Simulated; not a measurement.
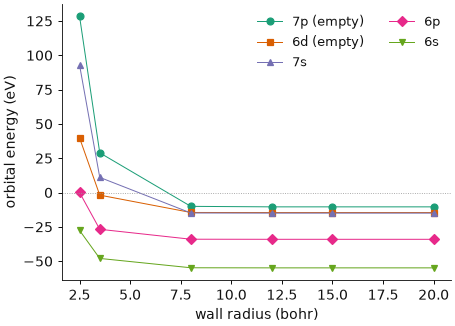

Ac²⁺ (Z = 89, 87 electrons) in the configuration [Rn] 7s1. It is put inside a hard spherical wall of varying radius. Computed with the in-house radial solver: scalar-relativistic Kohn-Sham, LDA (Slater exchange, VWN5 correlation), spin-unpolarised, spherical densities, finite nucleus. The plot shows the outer orbital energies.

Q: How do the levels move, and do any cross?

A: The levels rise as the wall closes in: 7s goes from −15.0 eV at 20 bohr to 93.1 eV at 2.5 bohr and passes zero between 8 and 3.5 bohr. On compression 6d drops below 7s between 8 and 3.5 bohr; the level of higher l rises less. The fastest to rise is 7p (by 139.0 eV), the slowest 6s (by 27.3 eV): the wall presses hardest on the most extended orbitals.

Run times: 6 timed runs behind this took 0.14 to 0.15 s of wall time each (median 0.15 s), on one thread (processor not recorded).
